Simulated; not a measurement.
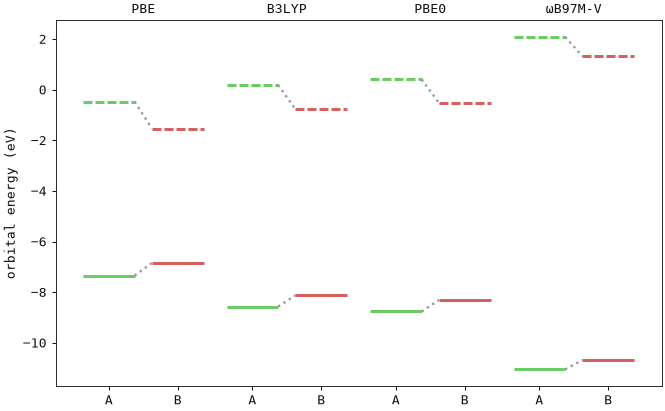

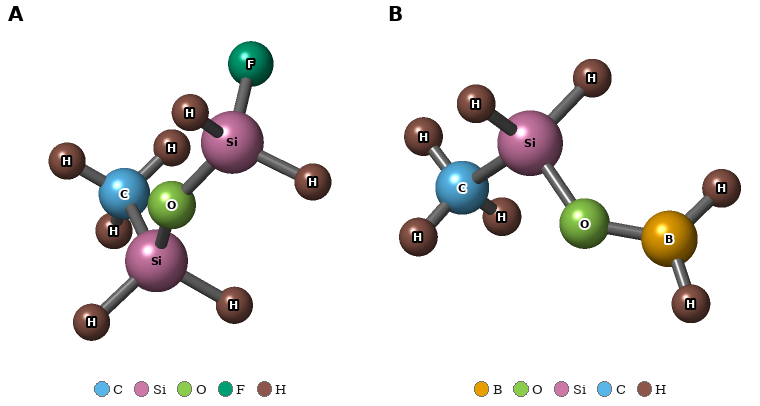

One change: A, CH₇FOSi₂ (SMILES C[SiH2]O[SiH2]F), becomes B, CH₇BOSi (SMILES BO[SiH2]C). SiH₂F (bound through Si) on O is replaced by BH₂. HOMO (solid) and LUMO (dashed) computed in def2-TZVPP at PBE0-D4/def2-TZVP geometries, both minima by their frequencies, gas phase. Empty levels above zero depend strongly on the basis.

Question: What does the change do to HOMO and LUMO?

Answer: PBE: the HOMO rises by 0.50 eV, the LUMO falls by 1.06 eV, and the separation goes from 6.87 to 5.31 eV. B3LYP: the HOMO rises by 0.44 eV, the LUMO falls by 0.96 eV, and the separation goes from 8.75 to 7.35 eV. PBE0: the HOMO rises by 0.45 eV, the LUMO falls by 0.92 eV, and the separation goes from 9.17 to 7.79 eV. ωB97M-V: the HOMO rises by 0.37 eV, the LUMO falls by 0.76 eV, and the separation goes from 13.13 to 12.01 eV.

Question: Do the functionals agree on the effect?

Answer: They agree on the direction for both levels; the HOMO shift lies between 0.37 and 0.50 eV and the LUMO shift between −1.06 and −0.76 eV, while the separations themselves differ by up to 6.7 eV between functionals.

Caveats: one conformer of each flexible molecule.
